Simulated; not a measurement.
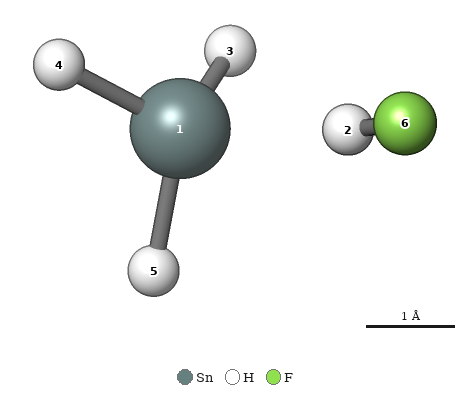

The structure as given in the input (ball-and-stick view, seen at a tilt; atoms are numbered from 1 in the order of the input). Sticks mark near contacts. Bond lengths as drawn: F–H 0.93 Å and H–Sn 1.72 Å.

# SnH4F: molecular dynamics (part 1 of 4)

- system: SnH4F, multiplicity 2
- method: UKS PBE0-D4/def2-SVP

It belongs to a series of runs on one base structure; here: dynamics from the highest image of the converged band. Figures and captions count atoms from 1; the log counts them from 0 in places.

Input:
```yaml
crystal:
  periodic: [false, false, false]
  atoms:
    - { symbol: Sn, position_ang: [0.014453, 0.008597, -0.219163] }
    - { symbol: H, position_ang: [-0.041901, -0.05656, 2.487353] }
    - { symbol: H, position_ang: [1.652859, 0.083983, -0.722633] }
    - { symbol: H, position_ang: [-0.853208, 1.401288, -0.719859] }
    - { symbol: H, position_ang: [-0.740649, -1.427075, -0.778315] }
    - { symbol: F, position_ang: [-0.029754, -0.010234, 3.41442] }
magnetization:
  spin_polarized: true
  initial_magnetization: 1
basis:
  gaussian: { orbitals: def2-SVP }
hamiltonian:
  xc: pbe0
  dispersion: d4
md:
  timestep: 0.5
  n_steps: 200
  ensemble: nve
  temperature: 300.0
  initial_velocities: maxwell_boltzmann
  seed: 7696
```

Run as:
```bash
dft run input.yaml --threads 2 --pin off --max-ram 3072MiB --backend cpu --events-out ev --progress --plain --runs-dir out
```

Log:
```
Engine: dft, aarch64-unknown-linux-gnu
Functional definition: PBE0
  parameter a = 0.25
  parameter kappa = 0.804
  parameter beta = 0.06672455060314922
  exchange = (1 - a)*pbe_x(kappa = kappa, mu = beta*pi^2/3) + a*exact_x
  correlation = pbe_c(beta = beta)
730 factors; integrals over basis functions are off by at most 3.5e-4 eV
mean field evaluation 1: about -8605.2505 eV, gradient 2.1e1 eV
mean field evaluation 2: about -8604.6935 eV, gradient 2.7e1 eV
mean field evaluation 4: about -8606.7587 eV, gradient 3.8e-1 eV
mean field evaluation 8: about -8606.7677 eV, gradient 7.9e-3 eV
mean field -8606.76769228 eV, -316.2928788146 hartree, gradient 1.8e-5 eV, S^2 0.751219; 0 other end points of the search recorded, 0 dependent functions left out
the calculation of the forces begins
reference -8606.76772034 eV, -316.2928798459 hartree; 18, 17 occupied and 42, 43 virtual orbitals, 730 factors
md step     0: t =     0.00 fs  T =   300.0 K  F+E_penalty+E_count = -8606.81863134 eV  E_kin = 0.155112 eV  conserved = -8606.66351934 eV  (25 SCF iters)
these checks for a lower state are left out or cut short: starts, cluster_reference, orbital_swaps, neighbouring_geometries, increment
730 factors; integrals over basis functions are off by at most 3.4e-4 eV
mean field evaluation 16: about -8606.7568 eV, gradient 6.1e-1 eV
mean field -8606.76688285 eV, -316.2928490688 hartree, gradient 7.0e-5 eV, S^2 0.751218; 0 other end points of the search recorded, 0 dependent functions left out
the calculation of the forces begins
reference -8606.76691091 eV, -316.2928500997 hartree; 18, 17 occupied and 42, 43 virtual orbitals, 730 factors
md step     1: t =     0.50 fs  T =   298.4 K  F+E_penalty+E_count = -8606.81780514 eV  E_kin = 0.154310 eV  conserved = -8606.66349467 eV  (26 SCF iters)
[... from here on the SCF iterations and repeated set-up lines of each step are left out, up to the last step ...]
md step     2: t =     1.00 fs  T =   293.7 K  F+E_penalty+E_count = -8606.81530218 eV  E_kin = 0.151855 eV  conserved = -8606.66344676 eV  (27 SCF iters)
md step     3: t =     1.50 fs  T =   287.0 K  F+E_penalty+E_count = -8606.81181292 eV  E_kin = 0.148414 eV  conserved = -8606.66339906 eV  (26 SCF iters)
md step     4: t =     2.00 fs  T =   279.8 K  F+E_penalty+E_count = -8606.80803920 eV  E_kin = 0.144664 eV  conserved = -8606.66337501 eV  (26 SCF iters)
md step     5: t =     2.50 fs  T =   272.6 K  F+E_penalty+E_count = -8606.80434456 eV  E_kin = 0.140961 eV  conserved = -8606.66338310 eV  (26 SCF iters)
md step     6: t =     3.00 fs  T =   265.4 K  F+E_penalty+E_count = -8606.80062675 eV  E_kin = 0.137215 eV  conserved = -8606.66341175 eV  (26 SCF iters)
md step     7: t =     3.50 fs  T =   257.3 K  F+E_penalty+E_count = -8606.79648902 eV  E_kin = 0.133051 eV  conserved = -8606.66343801 eV  (26 SCF iters)
md step     8: t =     4.00 fs  T =   247.8 K  F+E_penalty+E_count = -8606.79158079 eV  E_kin = 0.128138 eV  conserved = -8606.66344325 eV  (26 SCF iters)
md step     9: t =     4.50 fs  T =   236.8 K  F+E_penalty+E_count = -8606.78587809 eV  E_kin = 0.122455 eV  conserved = -8606.66342309 eV  (26 SCF iters)
md step    10: t =     5.00 fs  T =   225.0 K  F+E_penalty+E_count = -8606.77974689 eV  E_kin = 0.116359 eV  conserved = -8606.66338770 eV  (26 SCF iters)
md step    11: t =     5.50 fs  T =   213.6 K  F+E_penalty+E_count = -8606.77378281 eV  E_kin = 0.110428 eV  conserved = -8606.66335444 eV  (26 SCF iters)
md step    12: t =     6.00 fs  T =   203.5 K  F+E_penalty+E_count = -8606.76853725 eV  E_kin = 0.105198 eV  conserved = -8606.66333886 eV  (26 SCF iters)
md step    13: t =     6.50 fs  T =   195.2 K  F+E_penalty+E_count = -8606.76426930 eV  E_kin = 0.100921 eV  conserved = -8606.66334827 eV  (26 SCF iters)
md step    14: t =     7.00 fs  T =   188.5 K  F+E_penalty+E_count = -8606.76082900 eV  E_kin = 0.097450 eV  conserved = -8606.66337879 eV  (26 SCF iters)
md step    15: t =     7.50 fs  T =   182.4 K  F+E_penalty+E_count = -8606.75771954 eV  E_kin = 0.094303 eV  conserved = -8606.66341626 eV  (27 SCF iters)
md step    16: t =     8.00 fs  T =   175.8 K  F+E_penalty+E_count = -8606.75432340 eV  E_kin = 0.090882 eV  conserved = -8606.66344114 eV  (26 SCF iters)
md step    17: t =     8.50 fs  T =   167.8 K  F+E_penalty+E_count = -8606.75021151 eV  E_kin = 0.086774 eV  conserved = -8606.66343715 eV  (26 SCF iters)
md step    18: t =     9.00 fs  T =   158.6 K  F+E_penalty+E_count = -8606.74539816 eV  E_kin = 0.081997 eV  conserved = -8606.66340106 eV  (27 SCF iters)
md step    19: t =     9.50 fs  T =   149.0 K  F+E_penalty+E_count = -8606.74039282 eV  E_kin = 0.077046 eV  conserved = -8606.66334727 eV  (27 SCF iters)
md step    20: t =    10.00 fs  T =   140.6 K  F+E_penalty+E_count = -8606.73598144 eV  E_kin = 0.072679 eV  conserved = -8606.66330226 eV  (27 SCF iters)
md step    21: t =    10.50 fs  T =   134.5 K  F+E_penalty+E_count = -8606.73283081 eV  E_kin = 0.069542 eV  conserved = -8606.66328848 eV  (26 SCF iters)
md step    22: t =    11.00 fs  T =   131.2 K  F+E_penalty+E_count = -8606.73115443 eV  E_kin = 0.067845 eV  conserved = -8606.66330930 eV  (26 SCF iters)
md step    23: t =    11.50 fs  T =   130.2 K  F+E_penalty+E_count = -8606.73066229 eV  E_kin = 0.067315 eV  conserved = -8606.66334702 eV  (26 SCF iters)
md step    24: t =    12.00 fs  T =   130.4 K  F+E_penalty+E_count = -8606.73082335 eV  E_kin = 0.067448 eV  conserved = -8606.66337575 eV  (26 SCF iters)
md step    25: t =    12.50 fs  T =   131.3 K  F+E_penalty+E_count = -8606.73125125 eV  E_kin = 0.067873 eV  conserved = -8606.66337829 eV  (26 SCF iters)
md step    26: t =    13.00 fs  T =   132.7 K  F+E_penalty+E_count = -8606.73196079 eV  E_kin = 0.068606 eV  conserved = -8606.66335521 eV  (26 SCF iters)
md step    27: t =    13.50 fs  T =   135.5 K  F+E_penalty+E_count = -8606.73335824 eV  E_kin = 0.070037 eV  conserved = -8606.66332154 eV  (26 SCF iters)
md step    28: t =    14.00 fs  T =   140.6 K  F+E_penalty+E_count = -8606.73600476 eV  E_kin = 0.072707 eV  conserved = -8606.66329748 eV  (26 SCF iters)
md step    29: t =    14.50 fs  T =   148.9 K  F+E_penalty+E_count = -8606.74029753 eV  E_kin = 0.076999 eV  conserved = -8606.66329848 eV  (26 SCF iters)
md step    30: t =    15.00 fs  T =   160.3 K  F+E_penalty+E_count = -8606.74622464 eV  E_kin = 0.082896 eV  conserved = -8606.66332873 eV  (27 SCF iters)
md step    31: t =    15.50 fs  T =   173.9 K  F+E_penalty+E_count = -8606.75329836 eV  E_kin = 0.089919 eV  conserved = -8606.66337931 eV  (27 SCF iters)
md step    32: t =    16.00 fs  T =   188.1 K  F+E_penalty+E_count = -8606.76069805 eV  E_kin = 0.097267 eV  conserved = -8606.66343096 eV  (27 SCF iters)
md step    33: t =    16.50 fs  T =   201.4 K  F+E_penalty+E_count = -8606.76757608 eV  E_kin = 0.104114 eV  conserved = -8606.66346167 eV  (26 SCF iters)
md step    34: t =    17.00 fs  T =   212.6 K  F+E_penalty+E_count = -8606.77340355 eV  E_kin = 0.109946 eV  conserved = -8606.66345787 eV  (26 SCF iters)
md step    35: t =    17.50 fs  T =   222.0 K  F+E_penalty+E_count = -8606.77818269 eV  E_kin = 0.114759 eV  conserved = -8606.66342356 eV  (26 SCF iters)
md step    36: t =    18.00 fs  T =   230.2 K  F+E_penalty+E_count = -8606.78238560 eV  E_kin = 0.119004 eV  conserved = -8606.66338125 eV  (26 SCF iters)
md step    37: t =    18.50 fs  T =   238.4 K  F+E_penalty+E_count = -8606.78661752 eV  E_kin = 0.123258 eV  conserved = -8606.66335911 eV  (26 SCF iters)
md step    38: t =    19.00 fs  T =   247.2 K  F+E_penalty+E_count = -8606.79119719 eV  E_kin = 0.127825 eV  conserved = -8606.66337211 eV  (26 SCF iters)
md step    39: t =    19.50 fs  T =   256.3 K  F+E_penalty+E_count = -8606.79593453 eV  E_kin = 0.132523 eV  conserved = -8606.66341147 eV  (26 SCF iters)
md step    40: t =    20.00 fs  T =   264.6 K  F+E_penalty+E_count = -8606.80026075 eV  E_kin = 0.136809 eV  conserved = -8606.66345152 eV  (27 SCF iters)
md step    41: t =    20.50 fs  T =   271.0 K  F+E_penalty+E_count = -8606.80360953 eV  E_kin = 0.140142 eV  conserved = -8606.66346798 eV  (26 SCF iters)
md step    42: t =    21.00 fs  T =   275.3 K  F+E_penalty+E_count = -8606.80577914 eV  E_kin = 0.142326 eV  conserved = -8606.66345313 eV  (26 SCF iters)
md step    43: t =    21.50 fs  T =   277.8 K  F+E_penalty+E_count = -8606.80704904 eV  E_kin = 0.143631 eV  conserved = -8606.66341771 eV  (26 SCF iters)
md step    44: t =    22.00 fs  T =   279.7 K  F+E_penalty+E_count = -8606.80801109 eV  E_kin = 0.144628 eV  conserved = -8606.66338287 eV  (26 SCF iters)
md step    45: t =    22.50 fs  T =   282.1 K  F+E_penalty+E_count = -8606.80923718 eV  E_kin = 0.145869 eV  conserved = -8606.66336861 eV  (26 SCF iters)
md step    46: t =    23.00 fs  T =   285.4 K  F+E_penalty+E_count = -8606.81096304 eV  E_kin = 0.147578 eV  conserved = -8606.66338471 eV  (26 SCF iters)
md step    47: t =    23.50 fs  T =   289.2 K  F+E_penalty+E_count = -8606.81293279 eV  E_kin = 0.149506 eV  conserved = -8606.66342662 eV  (27 SCF iters)
md step    48: t =    24.00 fs  T =   292.0 K  F+E_penalty+E_count = -8606.81447131 eV  E_kin = 0.150995 eV  conserved = -8606.66347679 eV  (27 SCF iters)
md step    49: t =    24.50 fs  T =   292.5 K  F+E_penalty+E_count = -8606.81476349 eV  E_kin = 0.151252 eV  conserved = -8606.66351129 eV  (27 SCF iters)
md step    50: t =    25.00 fs  T =   289.6 K  F+E_penalty+E_count = -8606.81323080 eV  E_kin = 0.149720 eV  conserved = -8606.66351128 eV  (28 SCF iters)
md step    51: t =    25.50 fs  T =   283.1 K  F+E_penalty+E_count = -8606.80982600 eV  E_kin = 0.146352 eV  conserved = -8606.66347444 eV  (28 SCF iters)
md step    52: t =    26.00 fs  T =   274.0 K  F+E_penalty+E_count = -8606.80506858 eV  E_kin = 0.141649 eV  conserved = -8606.66341976 eV  (27 SCF iters)
md step    53: t =    26.50 fs  T =   263.8 K  F+E_penalty+E_count = -8606.79975964 eV  E_kin = 0.136382 eV  conserved = -8606.66337779 eV  (28 SCF iters)
md step    54: t =    27.00 fs  T =   253.7 K  F+E_penalty+E_count = -8606.79452554 eV  E_kin = 0.131155 eV  conserved = -8606.66337068 eV  (27 SCF iters)
md step    55: t =    27.50 fs  T =   243.9 K  F+E_penalty+E_count = -8606.78948816 eV  E_kin = 0.126092 eV  conserved = -8606.66339644 eV  (28 SCF iters)
md step    56: t =    28.00 fs  T =   233.8 K  F+E_penalty+E_count = -8606.78429382 eV  E_kin = 0.120863 eV  conserved = -8606.66343090 eV  (27 SCF iters)
md step    57: t =    28.50 fs  T =   222.5 K  F+E_penalty+E_count = -8606.77847138 eV  E_kin = 0.115026 eV  conserved = -8606.66344570 eV  (27 SCF iters)
md step    58: t =    29.00 fs  T =   209.7 K  F+E_penalty+E_count = -8606.77185516 eV  E_kin = 0.108428 eV  conserved = -8606.66342695 eV  (28 SCF iters)
md step    59: t =    29.50 fs  T =   196.1 K  F+E_penalty+E_count = -8606.76479198 eV  E_kin = 0.101410 eV  conserved = -8606.66338194 eV  (28 SCF iters)
md step    60: t =    30.00 fs  T =   183.2 K  F+E_penalty+E_count = -8606.75802848 eV  E_kin = 0.094696 eV  conserved = -8606.66333202 eV  (27 SCF iters)
md step    61: t =    30.50 fs  T =   172.3 K  F+E_penalty+E_count = -8606.75237654 eV  E_kin = 0.089076 eV  conserved = -8606.66330040 eV  (28 SCF iters)
md step    62: t =    31.00 fs  T =   164.5 K  F+E_penalty+E_count = -8606.74834720 eV  E_kin = 0.085046 eV  conserved = -8606.66330125 eV  (28 SCF iters)
md step    63: t =    31.50 fs  T =   159.7 K  F+E_penalty+E_count = -8606.74592619 eV  E_kin = 0.082592 eV  conserved = -8606.66333385 eV  (26 SCF iters)
md step    64: t =    32.00 fs  T =   157.1 K  F+E_penalty+E_count = -8606.74458601 eV  E_kin = 0.081203 eV  conserved = -8606.66338270 eV  (26 SCF iters)
md step    65: t =    32.50 fs  T =   154.9 K  F+E_penalty+E_count = -8606.74353270 eV  E_kin = 0.080109 eV  conserved = -8606.66342354 eV  (26 SCF iters)
md step    66: t =    33.00 fs  T =   152.1 K  F+E_penalty+E_count = -8606.74208880 eV  E_kin = 0.078654 eV  conserved = -8606.66343473 eV  (26 SCF iters)
md step    67: t =    33.50 fs  T =   148.2 K  F+E_penalty+E_count = -8606.74003225 eV  E_kin = 0.076623 eV  conserved = -8606.66340973 eV  (26 SCF iters)
md step    68: t =    34.00 fs  T =   143.8 K  F+E_penalty+E_count = -8606.73769666 eV  E_kin = 0.074333 eV  conserved = -8606.66336404 eV  (26 SCF iters)
md step    69: t =    34.50 fs  T =   140.1 K  F+E_penalty+E_count = -8606.73573896 eV  E_kin = 0.072412 eV  conserved = -8606.66332741 eV  (26 SCF iters)
md step    70: t =    35.00 fs  T =   138.0 K  F+E_penalty+E_count = -8606.73469399 eV  E_kin = 0.071370 eV  conserved = -8606.66332427 eV  (26 SCF iters)
md step    71: t =    35.50 fs  T =   137.8 K  F+E_penalty+E_count = -8606.73461166 eV  E_kin = 0.071256 eV  conserved = -8606.66335552 eV  (26 SCF iters)
md step    72: t =    36.00 fs  T =   138.6 K  F+E_penalty+E_count = -8606.73504265 eV  E_kin = 0.071645 eV  conserved = -8606.66339794 eV  (26 SCF iters)
md step    73: t =    36.50 fs  T =   139.2 K  F+E_penalty+E_count = -8606.73538296 eV  E_kin = 0.071962 eV  conserved = -8606.66342138 eV  (26 SCF iters)
md step    74: t =    37.00 fs  T =   139.1 K  F+E_penalty+E_count = -8606.73532391 eV  E_kin = 0.071915 eV  conserved = -8606.66340911 eV  (26 SCF iters)
md step    75: t =    37.50 fs  T =   138.7 K  F+E_penalty+E_count = -8606.73510281 eV  E_kin = 0.071736 eV  conserved = -8606.66336673 eV  (26 SCF iters)
md step    76: t =    38.00 fs  T =   139.5 K  F+E_penalty+E_count = -8606.73541732 eV  E_kin = 0.072101 eV  conserved = -8606.66331601 eV  (26 SCF iters)
md step    77: t =    38.50 fs  T =   142.7 K  F+E_penalty+E_count = -8606.73708569 eV  E_kin = 0.073803 eV  conserved = -8606.66328230 eV  (26 SCF iters)
md step    78: t =    39.00 fs  T =   149.6 K  F+E_penalty+E_count = -8606.74064871 eV  E_kin = 0.077366 eV  conserved = -8606.66328244 eV  (25 SCF iters)
md step    79: t =    39.50 fs  T =   160.1 K  F+E_penalty+E_count = -8606.74610349 eV  E_kin = 0.082786 eV  conserved = -8606.66331796 eV  (26 SCF iters)
md step    80: t =    40.00 fs  T =   173.1 K  F+E_penalty+E_count = -8606.75288013 eV  E_kin = 0.089506 eV  conserved = -8606.66337442 eV  (26 SCF iters)
md step    81: t =    40.50 fs  T =   186.9 K  F+E_penalty+E_count = -8606.76007127 eV  E_kin = 0.096644 eV  conserved = -8606.66342713 eV  (26 SCF iters)
md step    82: t =    41.00 fs  T =   199.9 K  F+E_penalty+E_count = -8606.76682157 eV  E_kin = 0.103369 eV  conserved = -8606.66345253 eV  (27 SCF iters)
md step    83: t =    41.50 fs  T =   211.3 K  F+E_penalty+E_count = -8606.77269549 eV  E_kin = 0.109254 eV  conserved = -8606.66344143 eV  (27 SCF iters)
md step    84: t =    42.00 fs  T =   221.3 K  F+E_penalty+E_count = -8606.77781750 eV  E_kin = 0.114410 eV  conserved = -8606.66340713 eV  (28 SCF iters)
md step    85: t =    42.50 fs  T =   230.7 K  F+E_penalty+E_count = -8606.78267141 eV  E_kin = 0.119292 eV  conserved = -8606.66337899 eV  (27 SCF iters)
md step    86: t =    43.00 fs  T =   240.4 K  F+E_penalty+E_count = -8606.78766011 eV  E_kin = 0.124277 eV  conserved = -8606.66338285 eV  (28 SCF iters)
md step    87: t =    43.50 fs  T =   250.1 K  F+E_penalty+E_count = -8606.79272090 eV  E_kin = 0.129299 eV  conserved = -8606.66342159 eV  (27 SCF iters)
md step    88: t =    44.00 fs  T =   258.8 K  F+E_penalty+E_count = -8606.79728242 eV  E_kin = 0.133810 eV  conserved = -8606.66347270 eV  (28 SCF iters)
md step    89: t =    44.50 fs  T =   265.2 K  F+E_penalty+E_count = -8606.80060028 eV  E_kin = 0.137095 eV  conserved = -8606.66350481 eV  (27 SCF iters)
md step    90: t =    45.00 fs  T =   268.3 K  F+E_penalty+E_count = -8606.80222653 eV  E_kin = 0.138727 eV  conserved = -8606.66349904 eV  (27 SCF iters)
md step    91: t =    45.50 fs  T =   268.5 K  F+E_penalty+E_count = -8606.80229532 eV  E_kin = 0.138836 eV  conserved = -8606.66345891 eV  (27 SCF iters)
md step    92: t =    46.00 fs  T =   267.0 K  F+E_penalty+E_count = -8606.80146826 eV  E_kin = 0.138063 eV  conserved = -8606.66340560 eV  (27 SCF iters)
md step    93: t =    46.50 fs  T =   265.4 K  F+E_penalty+E_count = -8606.80060710 eV  E_kin = 0.137242 eV  conserved = -8606.66336471 eV  (28 SCF iters)
md step    94: t =    47.00 fs  T =   265.0 K  F+E_penalty+E_count = -8606.80037103 eV  E_kin = 0.137017 eV  conserved = -8606.66335415 eV  (25 SCF iters)
md step    95: t =    47.50 fs  T =   266.0 K  F+E_penalty+E_count = -8606.80093307 eV  E_kin = 0.137556 eV  conserved = -8606.66337687 eV  (26 SCF iters)
md step    96: t =    48.00 fs  T =   267.9 K  F+E_penalty+E_count = -8606.80193332 eV  E_kin = 0.138513 eV  conserved = -8606.66341990 eV  (25 SCF iters)
md step    97: t =    48.50 fs  T =   269.3 K  F+E_penalty+E_count = -8606.80268468 eV  E_kin = 0.139225 eV  conserved = -8606.66345973 eV  (28 SCF iters)
md step    98: t =    49.00 fs  T =   269.0 K  F+E_penalty+E_count = -8606.80254242 eV  E_kin = 0.139069 eV  conserved = -8606.66347361 eV  (28 SCF iters)
md step    99: t =    49.50 fs  T =   266.5 K  F+E_penalty+E_count = -8606.80125930 eV  E_kin = 0.137807 eV  conserved = -8606.66345260 eV  (28 SCF iters)
md step   100: t =    50.00 fs  T =   262.5 K  F+E_penalty+E_count = -8606.79912034 eV  E_kin = 0.135710 eV  conserved = -8606.66341012 eV  (27 SCF iters)
md step   101: t =    50.50 fs  T =   257.9 K  F+E_penalty+E_count = -8606.79673923 eV  E_kin = 0.133363 eV  conserved = -8606.66337589 eV  (26 SCF iters)
md step   102: t =    51.00 fs  T =   253.8 K  F+E_penalty+E_count = -8606.79461154 eV  E_kin = 0.131235 eV  conserved = -8606.66337643 eV  (28 SCF iters)
md step   103: t =    51.50 fs  T =   250.1 K  F+E_penalty+E_count = -8606.79271946 eV  E_kin = 0.129304 eV  conserved = -8606.66341512 eV  (28 SCF iters)
md step   104: t =    52.00 fs  T =   245.7 K  F+E_penalty+E_count = -8606.79048242 eV  E_kin = 0.127013 eV  conserved = -8606.66346893 eV  (28 SCF iters)
md step   105: t =    52.50 fs  T =   239.0 K  F+E_penalty+E_count = -8606.78710174 eV  E_kin = 0.123597 eV  conserved = -8606.66350483 eV  (28 SCF iters)
md step   106: t =    53.00 fs  T =   229.3 K  F+E_penalty+E_count = -8606.78205737 eV  E_kin = 0.118556 eV  conserved = -8606.66350167 eV  (28 SCF iters)
md step   107: t =    53.50 fs  T =   216.6 K  F+E_penalty+E_count = -8606.77542997 eV  E_kin = 0.111969 eV  conserved = -8606.66346098 eV  (28 SCF iters)
```

Cost: the PBE0-D4/def2-SVP dynamics run behind this (6 atoms in its input) took 7.6 min (wall time) on 2 threads of Arm Neoverse N1, with a peak memory of 0.15 GiB. The host was shared, so the time is rough. The program was a development build.
